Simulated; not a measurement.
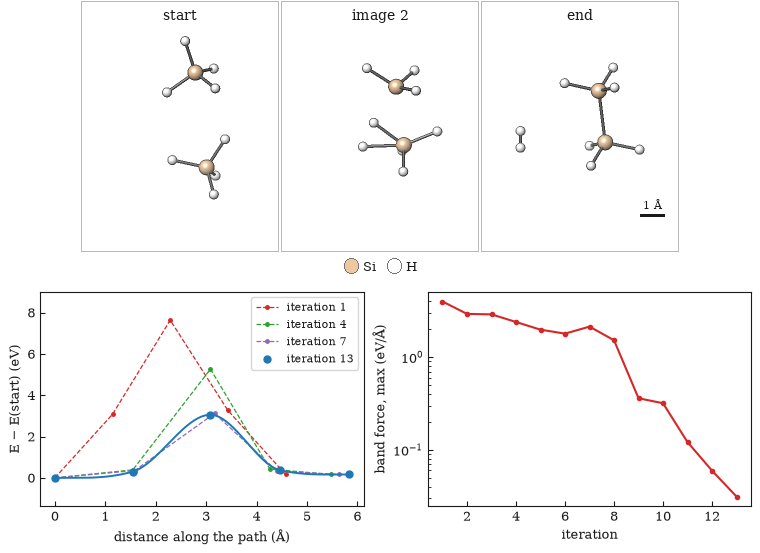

A nudged-elastic-band calculation for Si2H8, made up of SiH$_{4}$ and SiH4. Images are numbered from 0 (start) to 4 (end). The plot follows the band through its iterations. A ball-and-stick model, seen from a free direction.

Level of theory: RKS PBE0-D4/def2-SVPD. Set-up: 3 movable images; climbing image.

**Did the band converge, and can the barrier be trusted?**

The run is converged, with reservations. The band converged in 13 iterations. The largest component of the band force went from 4 to 0.031 eV/Å. The climbing image converged on the top of the path. The largest force component is 0.13 eV/Å at the start and 0.51 eV/Å at the end; unless such forces sit on atoms held in place, that end is no minimum, and the barrier measured from it can be far off. The first iteration put the highest image at 7.64 eV. Forward barrier 3.05 eV, backward barrier 2.89 eV, with image 2 at the top; the reaction energy is +0.17 eV.

Limits of the set-up: the start holds two separate molecules, 3.0 Å apart at their closest, whose relative position is a soft coordinate.

Cost: 2.1 min on 2 threads of Arm Neoverse V2 (shared host).
